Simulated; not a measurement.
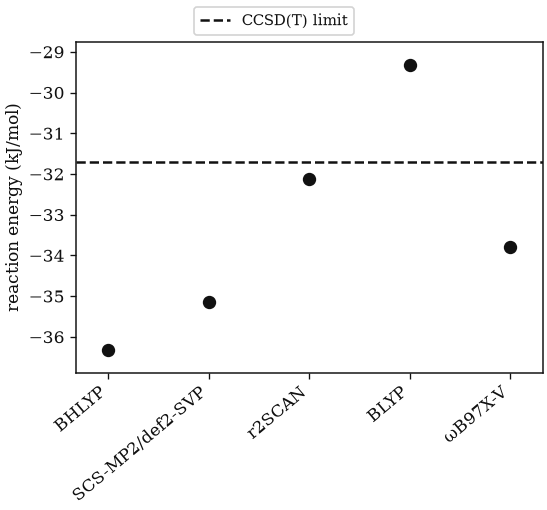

Electronic reaction energy of CH₅InOS₂ (C[O][In]([SH])[SH]) + SnH₂Br₂ ([Br][SnH2][Br]) → InH₂S₂Br ([SH][In]([SH])[Br]) + CH₅BrOSn (C[O][SnH2][Br]) (SMILES in brackets) at several levels (functionals in def2-TZVPP unless a basis is named), isolated molecules at PBE0-D4 triple-zeta geometries, minima by their frequencies, no zero-point or thermal terms. The line is frozen-core CCSD(T) at the basis limit (MP2 extrapolated from triple and quadruple zeta, plus CCSD(T) less MP2 in a smaller set). No dispersion term is added to BHLYP, r2SCAN and BLYP. The distance of SCS-MP2/def2-SVP to the limit includes basis error. Core potentials past Kr.

> What range do the values span, the line included?

From −36.3 kJ/mol (BHLYP) to −29.3 kJ/mol (BLYP).

> What do zero-point energy and temperature add?

Zero-point change 1.2 kJ/mol; at 298.15 K and 1 bar the CCSD(T) limit plus thermal terms gives an enthalpy of reaction of −30.9 and a free energy of −30.5 kJ/mol (harmonic PBE0-D4 modes, ideal gas).

Known limits of this run: no scalar relativity up to krypton; outer-core shells are correlated without core-valence functions, which makes the correlated values less sure; spin-orbit coupling is left out, and with In and Sn it can shift these values; one conformer of each flexible molecule.
